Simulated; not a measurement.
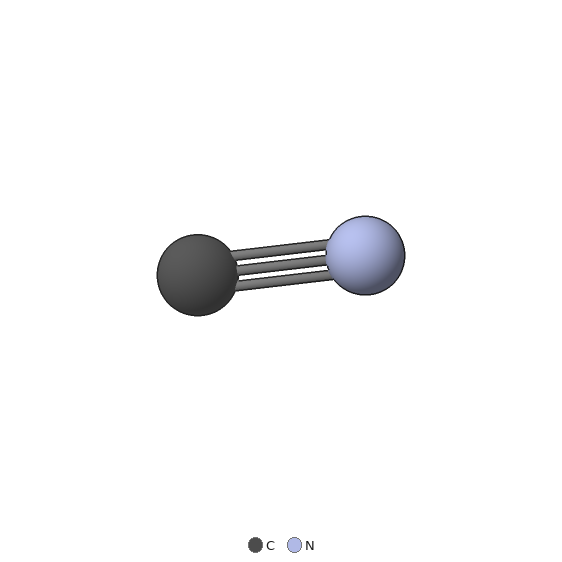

The structure as it stands in the input.

The calculation was set up as follows.

```yaml
crystal:
  periodic: [false, false, false]
  atoms:
    - {symbol: C, position_ang: [0.499656, -0.161714, 0.257343]}
    - {symbol: N, position_ang: [-0.499656, 0.161714, -0.257343]}
basis:
  gaussian: {orbitals: def2-SVP}
total_charge: -1
hamiltonian: {xc: {name: r2SCAN}, dispersion: rvv10}
md: {timestep: 2 fs, n_steps: 30, ensemble: nvt_langevin, temperature: 300, initial_velocities: maxwell_boltzmann, friction: 0.01, seed: 956}
```

Command:

```sh
dft run in.yaml --threads 2 --pin off --events-out ev --progress --plain --max-ram 32768MiB --backend cpu
```

Output (its end):

```
mean field -2522.08386043 eV, -92.6848723409 hartree, gradient 1.5e-5 eV, S^2 0.000000; 0 other end points of the search recorded, 0 dependent functions left out
the calculation of the forces begins
reference -2522.08386427 eV, -92.6848724820 hartree; 7, 7 occupied and 21, 21 virtual orbitals, 330 factors
330 factors; their error is unknown
mean field -2522.08386043 eV, -92.6848723409 hartree, gradient 1.5e-5 eV, S^2 0.000000; 1 other end points of the search recorded, 0 dependent functions left out
the calculation of the forces begins
reference -2522.08386427 eV, -92.6848724820 hartree; 7, 7 occupied and 21, 21 virtual orbitals, 330 factors
md step    30: t =    60.00 fs  T =    60.2 K  F+E_penalty+E_count = -2522.08386043 eV  E_kin = 0.015574 eV  (24 SCF iters)
Total energy: -2522.08386427 eV, -92.6848724820 hartree
Atom 0 at     0.532087    -0.073391     0.327256 Å, force     1.416319    -0.152338     0.543103 eV/Å
Atom 1 at    -0.554093     0.043438    -0.089252 Å, force    -1.416319     0.152338    -0.543103 eV/Å
Dipole moment:    -0.174148     0.018731    -0.066779 e Å
```

The run converged.

The run behind this (2 atoms in its input) took 25 s on 2 threads (processor not recorded). The program was a development build.
